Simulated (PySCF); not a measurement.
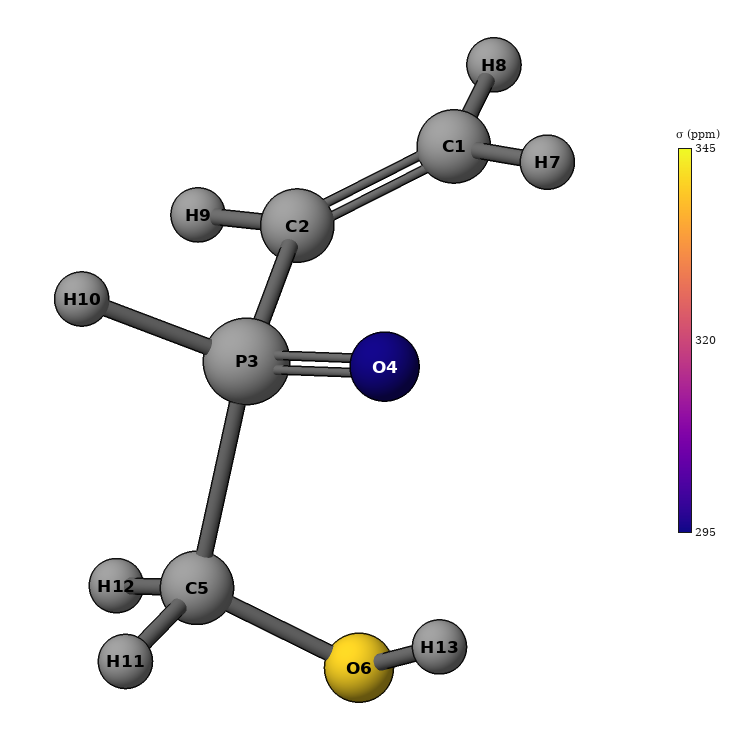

Atoms are coloured by their isotropic NMR shieldings (O only, the others grey). Computed geometry: GFN2-xTB optimisation. No frequency run is at hand to confirm it as a minimum. Method: GIAO PBE0/pcSseg-1 NMR shielding, non-relativistic, gas phase (PySCF 2.14.0).

Give the isotropic NMR shieldings of the O atoms atom by atom.

```csv
atom,σ (ppm)
O4,295.6
O6,340.5
```

The geometry is semi-empirical. Around P such bond lengths and angles can be off by a tenth of an ångström or more and by several degrees, and values that hang on the shape move with them.

The PBE0/pcSseg-1 NMR shielding run behind this (13 atoms in its input) needed 16 s (wall time) on one thread of Arm Neoverse V2, with a peak memory of 0.7 GiB. The host was shared, so the time is rough.
